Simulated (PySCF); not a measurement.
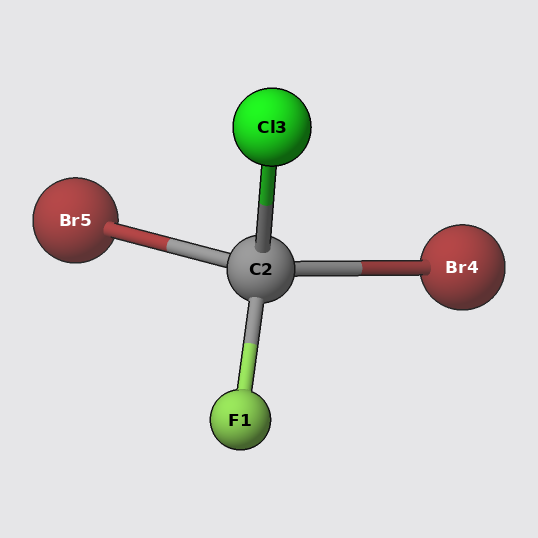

The computed structure is the end point of a GFN2-xTB optimisation. No frequency run is at hand to confirm it as a minimum. Properties computed with delta-SCF UKS SCAN, pcX-2 on the ionised atom, pcseg-1 elsewhere, spin-free X2C (PySCF 2.14.0).

Give the core-electron binding energies (to vacuum; p and d levels without spin–orbit splitting) of F1 1s, C2 1s, Cl3 1s, Cl3 2p.

```
atom  level  binding energy (eV)
  F1     1s                694.3
  C2     1s                297.1
 Cl3     1s               2829.7
 Cl3     2p                207.6
```

The geometry is semi-empirical. Around Br such bond lengths and angles can be off by a tenth of an ångström or more and by several degrees, and values that hang on the shape move with them.

The PySCF run behind this (5 atoms in its input) took 14 s on one thread (processor not recorded).
